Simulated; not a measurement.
## Electronic structure of BH5OSi2 (SMILES O=B[SiH2][SiH3]) in real space

```yaml
atoms:
  - { symbol: B, position_ang: [1.0564, -1.8025, 1.7560] }
  - { symbol: O, position_ang: [0.7684, -1.6553, 2.9157] }
  - { symbol: Si, position_ang: [1.4812, -2.0225, -0.1772] }
  - { symbol: Si, position_ang: [-0.3246, -1.2195, -1.4442] }
  - { symbol: H, position_ang: [2.7290, -1.2531, -0.4633] }
  - { symbol: H, position_ang: [1.7192, -3.4748, -0.4323] }
  - { symbol: H, position_ang: [-1.5513, -1.9981, -1.1009] }
  - { symbol: H, position_ang: [-0.5407, 0.2246, -1.1325] }
  - { symbol: H, position_ang: [-0.0176, -1.3797, -2.8970] }
```

Geometry: PBE0-D3(BJ)/def2-SVP.

These are results of isolated molecule in a Gaussian basis; Kohn-Sham density functional theory, functional PBE0, not measurements.

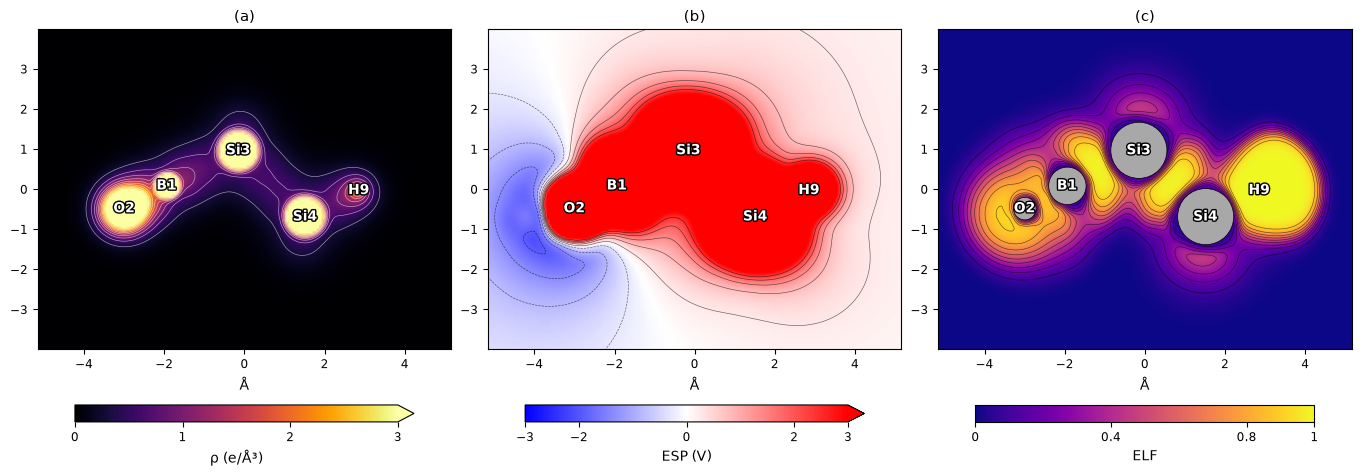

Figure 1. (a) total electron density; (b) electrostatic potential; (c) electron localisation function on the plane of atoms B1, Si3 and Si4. Grey discs cover the atomic cores in the ELF map.

Interpret the plot.

Answer. The section cuts through B, O, Si and H sites. B–O (1.20 Å): ρ is about 3.1 e/Å³ halfway; the ELF peaks at about 0.85 between the atoms: a polar covalent bond. Si–B (1.99 Å): ρ at the midpoint is about 0.78 e/Å³; the ELF peaks at about 1 between the atoms; a shared electron pair. Si–Si (2.35 Å): the density is about 0.62 e/Å³ at the midpoint; the ELF peaks at about 1 between the atoms: a shared electron pair. Si–H (1.49 Å): ρ at the midpoint is about 0.79 e/Å³; the ELF climbs to about 1 towards the hydrogen, as it does in any bond to H. The ELF also peaks beside O2, away from the bonds: lone-pair regions. In this plane, outside the dense part of the molecule, the potential is most negative (−2.0 V) near O2.

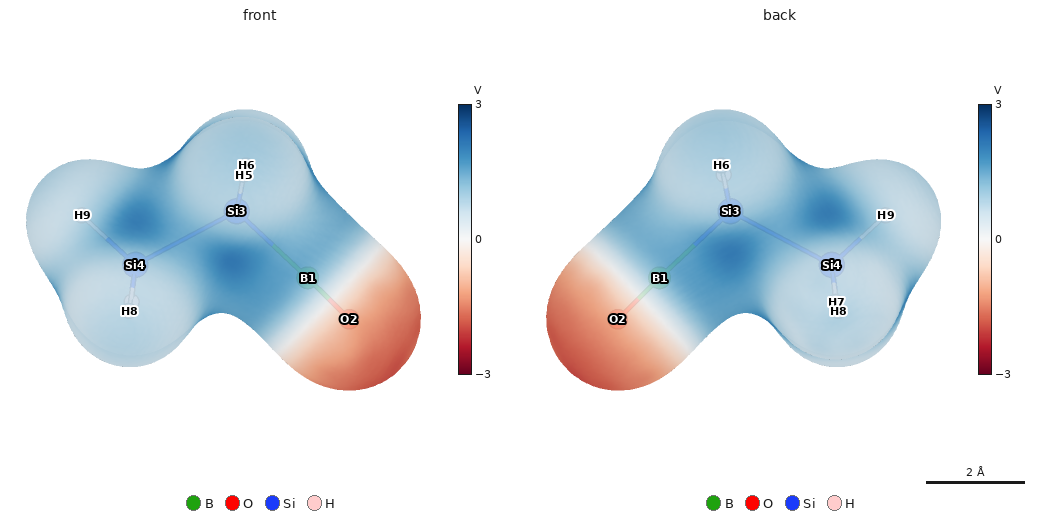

Figure 2. The electrostatic potential painted on the density surface at 0.004 e/bohr³, seen from the front and from behind; the colour scale runs from red (negative) to blue (positive).

Where is the surface potential most negative and most positive?

Answer. The most negative region (about −1.9 V) lies over O2, the most positive (about +2.1 V) over Si3 and Si4. O2 is a likely acceptor of a hydrogen bond.

How polar is the molecule by this calculation?

Answer. Its dipole moment is 3.57 D.

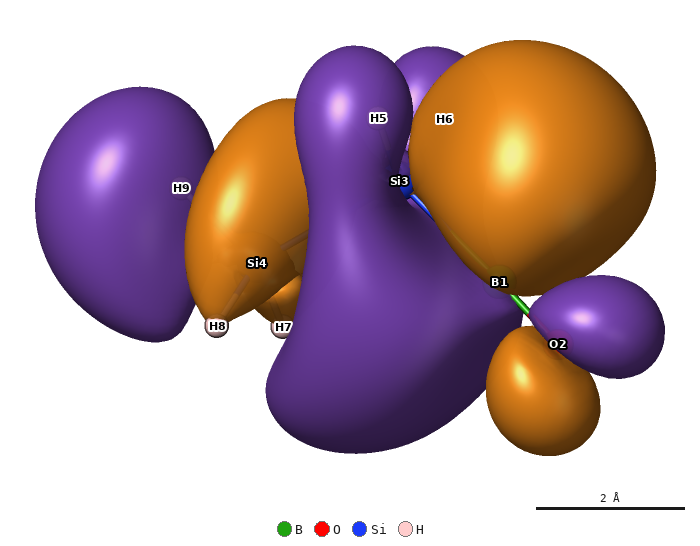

Figure 3. The LUMO at ±0.04 Å⁻³ᐟ² (orange and purple are the two phases), seen at a tilt.

Describe this orbital and give its energy.

Answer. By Hirshfeld shares it lies mainly on B1 (about 30 %), Si3 (about 25 %), Si4 (about 20 %), O2 (about 10 %) and H9 (about 5 %). Its energy is −1.13 eV.

The run behind this (9 atoms in its input) took 6.6 s of wall time on 2 threads of Arm Neoverse V1. The command was `dft run input.yaml --threads 2 --pin off --max-ram 4350MiB --events-out events.jsonl --progress --plain --runs-dir runs`. The host was shared, so the time is rough. The program was a development build.
